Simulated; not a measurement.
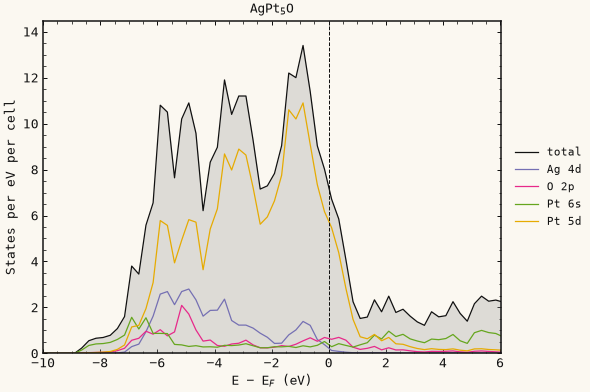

Density of states. Energies are counted from the Fermi level. The partial curves are projected on Löwdin-orthogonalised atomic shells.

Calculation on AgPt5O, space group P4/mmm, 7 atoms in the cell.

Computed with an electronic-structure code: DFT with PBE, PAW plane waves, no spin polarisation, 9×9×5 k mesh.

Metal or insulator, and how many states lie at the Fermi level?

Answer. It is a metal. The density of states at the Fermi level is about 7.4 per eV and cell (mean within 0.25 eV), or 1.1 per atom.

Which states dominate at the Fermi level?

Answer. By projected weight, the states within 0.3 eV of the Fermi level are Pt 5d (80 %).

Where is the centre of the Ag 4d band?

Answer. Over the range shown, the centre of the Ag 4d weight lies 3.9 eV below the Fermi level, and the shell is essentially full.

The structure was built from a prototype or by substitution, so it need not be a known phase. The electron count is odd and the run has no spin polarisation, so a magnetic state may lie lower. The atoms aren't at rest in this cell (largest force 0.8 eV/Å), so the relaxed material can differ. The cell is at 6 GPa in this functional. Spin-orbit coupling is left out, which matters for Pt.

The run behind this (7 atoms in its input) needed 73 s of wall time on one thread (processor not recorded). The program was a development build.
